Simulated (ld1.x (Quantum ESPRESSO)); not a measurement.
# Rb: generating and testing a PAW potential

Do these settings give a usable potential? It is generated, then checked for transferability, scattering, ghosts and hardness.

Program: ld1.x (Quantum ESPRESSO) 7.5. Reference atom: PBE, scalar-relativistic, spherical and spin-unpolarised. All values are calculated.

## 1. The design

Typed settings, in words:

```json
{"element": "rubidium (Rb, Z = 37)", "type": "PAW", "frozen core": "[Ar] 3d10", "valence charge": "9", "reference configuration": "4s2 4p6 5s1 5p0", "partial waves": "4s (bound): rcut 1.90, rcutus 1.95 bohr; 5s (bound): rcut 1.90, rcutus 1.95 bohr; 4p (bound): rcut 2.65, rcutus 3.00 bohr; 5p (bound, empty): rcut 2.65, rcutus 3.00 bohr; 4d channel at -0.15 Ry: rcut 2.15, rcutus 2.65 bohr", "local potential": "all-electron potential smoothed inside 2.10 bohr (lloc = -1)", "core correction": "Bessel-smoothed model core, default radius (core density twice the valence density)", "augmentation charge": "BESSEL, radius 2.05 bohr"}
```

An earlier all-electron run gives the scale for the radii.

All-electron outer shells of the reference configuration (PBE, scalar-relativistic, ld1.x):

```tsv
shell	level (eV)	outermost node (bohr)	outermost maximum (bohr)
3p	-224.88	0.19	0.44
3d	-103.96	–	0.39
4s	-31.89	0.62	1.25
4p	-15.96	0.64	1.42
5s	-2.23	1.79	4.38
5p	-0.75	2.21	6.21
```

## 2. The generation run

Input file Rb.in:

```
 &input
   title='Rb', zed=37., rel=1, dft='PBE', iswitch=3,
   config='[Kr] 4d-2 5s1 5p0',
   nld=3, rlderiv=3.25, eminld=-4.0, emaxld=5.0, deld=0.02
 /
 &inputp
   pseudotype=3, lpaw=.true., tm=.true., lloc=-1, rcloc=2.10,
   nlcc=.true., new_core_ps=.true.,
   which_augfun='BESSEL', rmatch_augfun=2.05,
   file_pseudopw='Rb.UPF', file_wfcaegen='ae.wfc', file_wfcncgen='nc.wfc', file_beta='beta', file_chi='chi', file_wfcusgen='us.wfc'
 /
5
4S  1  0   2.00   0.00  1.90  1.95  0.0
5S  2  0   1.00   0.00  1.90  1.95  0.0
4P  2  1   6.00   0.00  2.65  3.00  0.0
5P  3  1   0.00   0.00  2.65  3.00  0.0
4D  3  2  -2.00  -0.15  2.15  2.65  0.0
 &test
   configts(1)='4s2 4p6 5s1 5p0'
 /
```

Started as:

```sh
$ ld1.x < Rb.in > Rb.out
```

The output, Rb.out (without the banner and most projector matrices):

```text
     Program LD1 v.7.5

     !!!!!!!!!!!!!!!!!!! WARNING !!!!!!!!!!!!!!!!!!!!!!!
     Message from routine ld1_readin:
     US requires at least two energies per channel 4D
     !!!!!!!!!!!!!!!!!!!!!!!!!!!!!!!!!!!!!!!!!!!!!!!!!!!
     --------------------------- All-electron run ----------------------------

     Rb
     scalar relativistic calculation

     atomic number is 37.00
     dft =PBE   lsd =0 sic =0 latt =0  beta=0.20 tr2=1.0E-14
     Exchange-correlation= PBE
                           (   1   4   3   4   0   0   0)
     mesh =1219 r(mesh) = 100.89517 a.u. xmin = -7.00 dx = 0.01250
     1 Ry =  13.60569312 eV, c = 137.03599908

     n l     nl                  e(Ry)          e(Ha)          e(eV)
     1 0     1S 1( 2.00)     -1104.9653      -552.4827    -15033.8190
     2 0     2S 1( 2.00)      -147.6027       -73.8014     -2008.2376
     2 1     2P 1( 6.00)      -130.8456       -65.4228     -1780.2446
     3 0     3S 1( 2.00)       -21.9027       -10.9513      -298.0010
     3 1     3P 1( 6.00)       -16.5281        -8.2640      -224.8757
     4 0     4S 1( 2.00)        -2.3441        -1.1720       -31.8931
     4 1     4P 1( 6.00)        -1.1733        -0.5867       -15.9639
     3 2     3D 1(10.00)        -7.6412        -3.8206      -103.9637
     5 0     5S 1( 1.00)        -0.1640        -0.0820        -2.2314
     5 1     5P 1( 0.00)        -0.0550        -0.0275        -0.7488

     final scf error:  3.4E-15 reached in  35 iterations

     Etot =   -5962.397269 Ry,   -2981.198635 Ha,  -81122.547526 eV

     Ekin =    6106.474080 Ry,    3053.237040 Ha,   83082.812402 eV
     Encl =  -14369.272565 Ry,   -7184.636283 Ha, -195503.912926 eV
     Eh   =    2501.730071 Ry,    1250.865036 Ha,   34037.771627 eV
     Exc  =    -201.328856 Ry,    -100.664428 Ha,   -2739.218628 eV

     normalization and overlap integrals

     s(1S/1S) =  1.000000  <r> =   0.0403  <r2> =    0.0022  r(max) =   0.0264
     s(2S/2S) =  1.000000  <r> =   0.1778  <r2> =    0.0373  r(max) =   0.1498
     s(2P/2P) =  1.000000  <r> =   0.1551  <r2> =    0.0294  r(max) =   0.1196
     s(3S/3S) =  1.000000  <r> =   0.5106  <r2> =    0.2994  r(max) =   0.4500
     s(3P/3P) =  1.000000  <r> =   0.5188  <r2> =    0.3145  r(max) =   0.4444
     s(4S/4S) =  1.000000  <r> =   1.4556  <r2> =    2.4173  r(max) =   1.2543
     s(4P/4P) =  1.000000  <r> =   1.7265  <r2> =    3.4651  r(max) =   1.4213
     s(3D/3D) =  1.000000  <r> =   0.5253  <r2> =    0.3382  r(max) =   0.3922
     s(5S/5S) =  1.000000  <r> =   5.2464  <r2> =   31.6785  r(max) =   4.3780
     s(5P/5P) =  1.000000  <r> =   7.6044  <r2> =   66.9191  r(max) =   6.2126

     ------------------------ End of All-electron run ------------------------

     --------------------- Generating PAW atomic setup --------------------

      Generating local potential from pseudized AE potential:
      Matching radius rcloc =   2.1000

      Local pseudo, rcloc= 2.094 Estimated cut-off energy=     5.70 Ry

      Computing core charge for nlcc:

       r > 0.93 : true rho core
      Core charge pseudized with two Bessel functions
      Integrated core pseudo-charge :  13.45
      Wfc-us  4S rcutus= 1.943  Estimated cut-off energy=    13.67 Ry
      Wfc-us  5S rcutus= 1.943  Estimated cut-off energy=    24.38 Ry
      Wfc-us  4P rcutus= 2.972  Estimated cut-off energy=     9.65 Ry
      Wfc-us  5P rcutus= 2.972  Estimated cut-off energy=    18.09 Ry
      Wfc-us  4D rcutus= 2.622  Estimated cut-off energy=    15.58 Ry

     Required augmentation: BESSEL   radius:    2.050000
     Suggested rho cutoff for augmentation:  23.22 Ry

     Estimated PAW energy = -239.853558 Ryd

     The PAW screened D coefficients
     3.65781     0.91017     0.00000     0.00000     0.00000
     0.91017     0.22671     0.00000     0.00000     0.00000
     0.00000     0.00000    -0.37826     0.21508     0.00000
     0.00000     0.00000     0.21508     0.06548     0.00000
     0.00000     0.00000     0.00000     0.00000    -0.00452

     The PAW descreened D coefficients (US)
     1.11983     0.22909     0.00000     0.00000     0.00000
     0.22909     0.04226     0.00000     0.00000     0.00000
     0.00000     0.00000     1.95923    -0.20467     0.00000
     0.00000     0.00000    -0.20467    -0.33790     0.00000
     0.00000     0.00000     0.00000     0.00000     0.08312

     ------------------- End of pseudopotential generation -------------------

     [... the all-electron block is printed once more ...]


     Computing logarithmic derivative in   3.26367
     Computing logarithmic derivative in   3.26367
     Computing the partial wave expansion
     R is outside the sphere for l=    0 j= 0.00
     R is outside the sphere for l=    0 j= 0.00
     R is outside the sphere for l=    1 j= 0.00
     R is outside the sphere for l=    1 j= 0.00
     R is outside the sphere for l=    2 j= 0.00

     ---------------------- Testing the pseudopotential ----------------------

     Rb
     scalar relativistic calculation

     atomic number is 37.00   valence charge is  9.00
     dft = SLA  PW   PBX  PBC   lsd =0 sic =0 latt =0  beta=0.20 tr2=1.0E-14
     mesh =1219 r(mesh) = 100.89517 xmin = -7.00 dx = 0.01250

     n l     nl             e AE (Ry)        e PS (Ry)    De AE-PS (Ry)
     1 0     4S   1( 2.00)       -2.34410       -2.34409       -0.00001
     2 1     4P   1( 6.00)       -1.17332       -1.17332       -0.00001
     2 0     5S   1( 1.00)       -0.16400       -0.16400       -0.00000
     3 1     5P   1( 0.00)       -0.05503       -0.05503       -0.00000

     eps = 4.4E-16  iter =  6

     Etot =   -5962.397269 Ry,   -2981.198635 Ha,  -81122.547526 eV
     Etotps =  -239.853555 Ry,    -119.926778 Ha,   -3263.373866 eV

     Ekin =      75.339750 Ry,      37.669875 Ha,    1025.049518 eV
     Encl =    -152.482462 Ry,     -76.241231 Ha,   -2074.629579 eV
     Ehrt =      38.618028 Ry,      19.309014 Ha,     525.425031 eV
     Ecxc =    -201.328871 Ry,    -100.664436 Ha,   -2739.218837 eV
     (Ecc =     -38.449126 Ry,     -19.224563 Ha,    -523.127004 eV)

     ---------------------- End of pseudopotential test ----------------------
```

Run time: 1.4 s. Hardware: 1 thread of Neoverse-V2, shared host. (Generation and the later configuration tests together.)

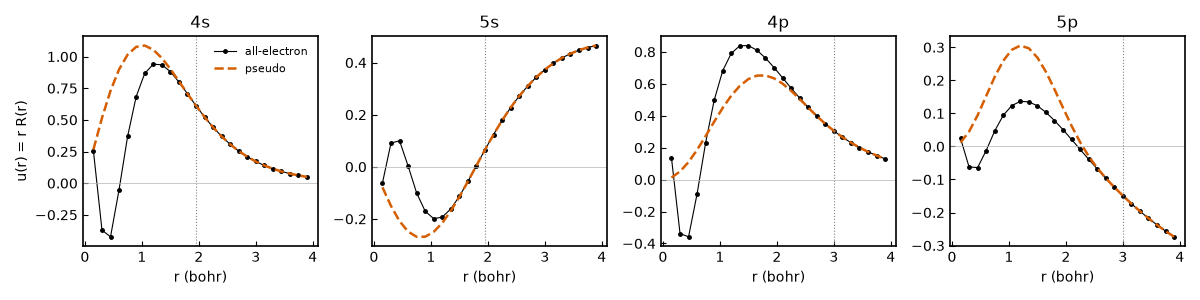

All-electron and pseudo partial waves (4s, 5s, 4p, 5p), with the matching radii dotted. The curves join 26 sampled radii, too few to resolve the innermost nodes.

## 3. Testing the new file in other configurations

Input file Rb.test.in:

```
 &input
   title='Rb', zed=37., rel=1, dft='PBE', iswitch=2,
   config='[Kr] 4d-2 5s1 5p0'
 /
 &test
   file_pseudo='Rb.UPF', nconf=6,
   configts(1)='4s2 4p6 5s1 5p0',
   configts(2)='4s2 4p6 5s0 5p0',
   configts(3)='4s2 4p6 5s0.5 5p0',
   configts(4)='4s2 4p6 5s0 5p1',
   configts(5)='4s1 4p6 5s1 5p0',
   configts(6)='4s2 4p5 5s1 5p0'
 /
```

Started as:

```sh
$ ld1.x < Rb.test.in > Rb.test.out
```

Rb.test.out, the pseudopotential blocks:

```text
     ---------------------- Testing the pseudopotential ----------------------

     Rb
     scalar relativistic calculation

     atomic number is 37.00   valence charge is  9.00
     dft =SLA  PW   PBX  PBC   lsd =0 sic =0 latt =0  beta=0.20 tr2=1.0E-14
     mesh =1219 r(mesh) = 100.89517 xmin = -7.00 dx = 0.01250

     n l     nl             e AE (Ry)        e PS (Ry)    De AE-PS (Ry)
     1 0     4S   1( 2.00)       -2.34410       -2.34409       -0.00001
     2 1     4P   1( 6.00)       -1.17332       -1.17332       -0.00001
     2 0     5S   1( 1.00)       -0.16400       -0.16400       -0.00000
     3 1     5P   1( 0.00)       -0.05503       -0.05503       -0.00000

     eps = 4.4E-16  iter =  6

     Etot =   -5962.397269 Ry,   -2981.198635 Ha,  -81122.547526 eV
     Etotps =  -239.853555 Ry,    -119.926778 Ha,   -3263.373866 eV

     Ekin =      75.339750 Ry,      37.669875 Ha,    1025.049518 eV
     Encl =    -152.482462 Ry,     -76.241231 Ha,   -2074.629579 eV
     Ehrt =      38.618028 Ry,      19.309014 Ha,     525.425031 eV
     Ecxc =    -201.328871 Ry,    -100.664436 Ha,   -2739.218837 eV
     (Ecc =     -38.449126 Ry,     -19.224563 Ha,    -523.127004 eV)

     ---------------------- End of pseudopotential test ----------------------

     ---------------------- Testing the pseudopotential ----------------------

     Rb
     [...]
     n l     nl             e AE (Ry)        e PS (Ry)    De AE-PS (Ry)
     1 0     4S   1( 2.00)       -2.76580       -2.76543       -0.00037
     2 1     4P   1( 6.00)       -1.59127       -1.59106       -0.00021
     2 0     5S   1( 0.00)       -0.44447       -0.44446       -0.00001
     3 1     5P   1( 0.00)       -0.26435       -0.26500        0.00065

     eps = 2.7E-15  iter = 10

     Etot =   -5962.091956 Ry,   -2981.045978 Ha,  -81118.393519 eV
     Etotps =  -239.548244 Ry,    -119.774122 Ha,   -3259.219900 eV
     dEtot_ae =       0.305314 Ry
     dEtot_ps =       0.305311 Ry,   Delta E=       0.000003 Ry

     [...]
     ---------------------- End of pseudopotential test ----------------------

     ---------------------- Testing the pseudopotential ----------------------

     Rb
     [...]
     n l     nl             e AE (Ry)        e PS (Ry)    De AE-PS (Ry)
     1 0     4S   1( 2.00)       -2.53975       -2.53958       -0.00016
     2 1     4P   1( 6.00)       -1.36772       -1.36762       -0.00010
     2 0     5S   1( 0.50)       -0.30291       -0.30290       -0.00001
     3 1     5P   1( 0.00)       -0.16522       -0.16528        0.00006

     eps = 9.2E-17  iter = 12

     Etot =   -5962.281266 Ry,   -2981.140633 Ha,  -81120.969215 eV
     Etotps =  -239.737549 Ry,    -119.868774 Ha,   -3261.795520 eV
     dEtot_ae =       0.116004 Ry
     dEtot_ps =       0.116006 Ry,   Delta E=      -0.000003 Ry

     [...]
     ---------------------- End of pseudopotential test ----------------------

     ---------------------- Testing the pseudopotential ----------------------

     Rb
     [...]
     n l     nl             e AE (Ry)        e PS (Ry)    De AE-PS (Ry)
     1 0     4S   1( 2.00)       -2.45002       -2.44975       -0.00028
     2 1     4P   1( 6.00)       -1.27704       -1.27686       -0.00018
     2 0     5S   1( 0.00)       -0.21400       -0.21383       -0.00018
     3 1     5P   1( 1.00)       -0.09887       -0.09884       -0.00003

     eps = 1.3E-15  iter = 13

     Etot =   -5962.285541 Ry,   -2981.142770 Ha,  -81121.027377 eV
     Etotps =  -239.741884 Ry,    -119.870942 Ha,   -3261.854505 eV
     dEtot_ae =       0.111729 Ry
     dEtot_ps =       0.111671 Ry,   Delta E=       0.000058 Ry

     [...]
     ---------------------- End of pseudopotential test ----------------------
```

2 tests gave no usable energy difference (4s1 4p6 5s1 5p0; 4s2 4p5 5s1 5p0); the test run stopped with "negative rho".

The tests as a table, with energies relative to 4s2 4p6 5s1 5p0.

| valence configuration | charge | ΔE all-electron (eV) | error AE − PS (meV) |
| --- | --- | --- | --- |
| 4s2 4p6 5s0 5p0 | +1 | 4.154 | 0.0 |
| 4s2 4p6 5s0.5 5p0 | +0.5 | 1.578 | 0.0 |
| 4s2 4p6 5s0 5p1 | 0 | 1.520 | +0.8 |

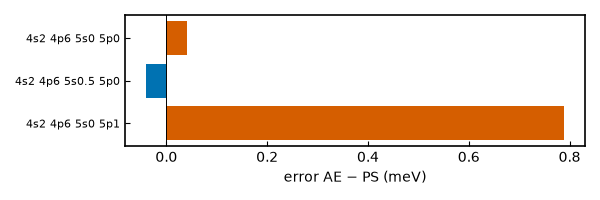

Error of the potential in each test configuration.

## 4. Does it scatter like the atom?

Taken from the files of the generation run. The phase is arctan(r·u′/u) with u = r·R, unwrapped, with energies in Ry. A pole is an energy at which the radial function vanishes at the test radius. The pseudo phase is shifted by a multiple of π to meet the all-electron one at the reference energy. Levels narrower than the energy grid can be missing from the poles. Left out: p, where the overlap operator is not positive , so their phases aren't trusted. The last column is the largest difference on the grid between −1 and +1 Ry.

| channel | radius (bohr) | reference (Ry) | poles AE | poles PS | window around the reference with phases within 0.05 rad (Ry) | largest difference near zero (rad) |
| --- | --- | --- | --- | --- | --- | --- |
| s | 3.26 | -0.16 | -2.30, 2.11 | -2.30, 2.08 | below 3.5 | 0.002 |
| d | 3.26 | -0.15 | 0.83, 4.76 | 0.88 | below 1.5 | 0.025 |

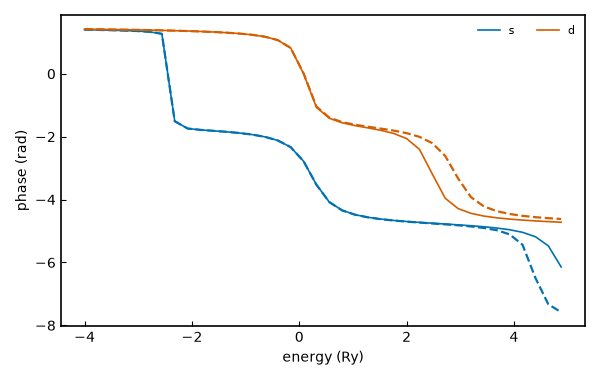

Phases by channel: all-electron solid, pseudo dashed.

## 5. Cutoff and ghost test in a Bessel basis

A separate test, outside the generator: the pseudo-atom's Hamiltonian at the reference potential is diagonalised in spherical Bessel functions j_l(qr) that vanish at 20 bohr, with q² up to the cutoff.

No cutoffs are read. The overlap operator is not positive in p (lowest eigenvalue -0.949), so the test is not defined there. Ghost test: ghost state, bound below the all-electron valence or empty levels of the same l: d at -1.75 eV (p not tested).

## 6. Summary of results

```
                                                quantity                                             value
                                                 cutoffs                                    not determined
                                            bound ghosts                                     d at -1.75 eV
                            largest test error (AE − PS)  +0.8 meV, for 4s2 4p6 5s0 5p1 (2 tests unsolved)
largest phase difference near zero energy, channels read                                         0.025 rad
         lowest eigenvalue of the overlap (Bessel basis)                                        -0.949 (p)
```

In words: A bound ghost (d) makes it unfit for use: electrons can fall into a state that the atom doesn't have. The overlap operator is not positive definite in p, so a plane-wave run would break down once the basis is large enough. By total energies transferability is very good where solved: the largest error is 0.8 meV on 1.5 eV, for 4s2 4p6 5s0 5p1. Atomic tests can pass in spite of a ghost, since they solve only for the levels asked. The test run broke off, so later configurations gave nothing; the verdict rests on few tests. No cutoffs are read. Near zero energy the phases of the channels with partial waves that could be evaluated agree within 0.025 rad.
